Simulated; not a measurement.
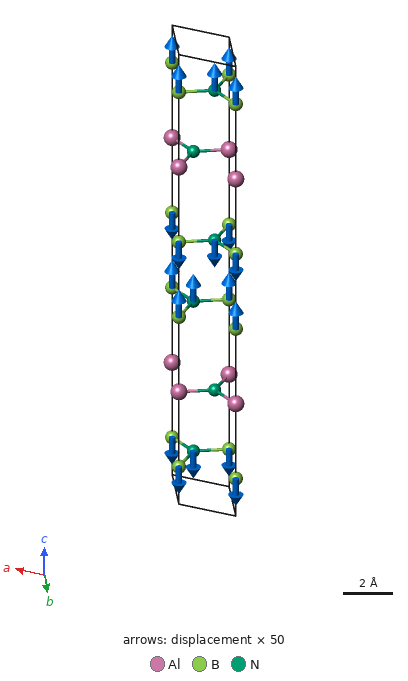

A relaxation of crystalline AlB2N3 (a generated structure, set up in P6_3/mmc) (coarse preliminary run). The starting structure is drawn; blue arrows show the displacements (the part carried along by the change of the cell is left out), 50 times their true length.

Style: ball-and-stick. Shown: the cell of the calculation, from a free direction.

Method: DFT PBE, scalar-relativistic, plane waves, PAW.

Input file:
```yaml
crystal:
  lattice:
    - [2.59105159, 0.0, 0.0]
    - [-1.2955258, 2.2439165, 0.0]
    - [0.0, 0.0, 21.29670812]
  atoms:
    - { symbol: Al, position: [0.0, 0.0, 0.25] }
    - { symbol: Al, position: [0.0, 0.0, 0.75] }
    - { symbol: B, position: [0.0, 0.0, 0.91666667] }
    - { symbol: B, position: [0.0, 0.0, 0.58333333] }
    - { symbol: B, position: [0.0, 0.0, 0.08333333] }
    - { symbol: B, position: [0.0, 0.0, 0.41666667] }
    - { symbol: "N", position: [0.66666667, 0.33333333, 0.75] }
    - { symbol: "N", position: [0.66666667, 0.33333333, 0.08333333] }
    - { symbol: "N", position: [0.66666667, 0.33333333, 0.41666667] }
    - { symbol: "N", position: [0.33333333, 0.66666667, 0.91666667] }
    - { symbol: "N", position: [0.33333333, 0.66666667, 0.25] }
    - { symbol: "N", position: [0.33333333, 0.66666667, 0.58333333] }
basis:
  ecutwfc: 420
kpoints:
  mp_grid: { grid: [6, 6, 1] }
hamiltonian:
  xc: pbe
scf:
  occupations: { method: gaussian, width: 0.1 }
  lower_state_search: "off"
output:
  forces: true
  stress: true
  eigenvalues: true
relax:
  adjacent_minimum: "off"
  f_tol: 0.04
  max_steps: 70
  cell: { stress_tol: 0.4 }
```

Launched with:
```bash
dft run input.yaml --threads 1 --pin off --max-ram 2560MiB --backend cpu --events-out ev --progress --plain --runs-dir out
```

Question: What happened in the run?

Answer: After 8 accepted moves (11 points after the start) the energy has fallen by 3.390 eV per cell of the calculation. Largest force component: 0.023 eV/Å at the start, 0.0053 eV/Å at the end. The pressure goes from 46.08 to 0.05 GPa. At 3 points the geometry stayed and the basis and grid were re-selected for the new cell (energy shift of 0.154 eV per cell of the calculation at most each time). The largest moves relative to the cell, 0.026 Å, are those of 8 atoms (B3, B4, B5, B6 and others). N9 goes along +c. Largest moves by element: N 0.026 Å, B 0.026 Å. Al stays in place. Cell: a = b 2.591 → 2.768 Å (+6.8 %), c 21.297 → 24.268 Å (+14.0 %). Volume +30.1 %. Near-neighbour distances that change, for instance: B3–N10 1.496 → 1.598 Å, Al1–N11 1.496 → 1.598 Å. The space group stays P6_3/mmc (No. 194). Cost: 38 s on 1 thread of Arm Neoverse V1 (shared host), peak memory 0.39 GiB.

Limits of the set-up: without a dispersion correction the spacing of layers or molecules that only dispersion holds together is unreliable.
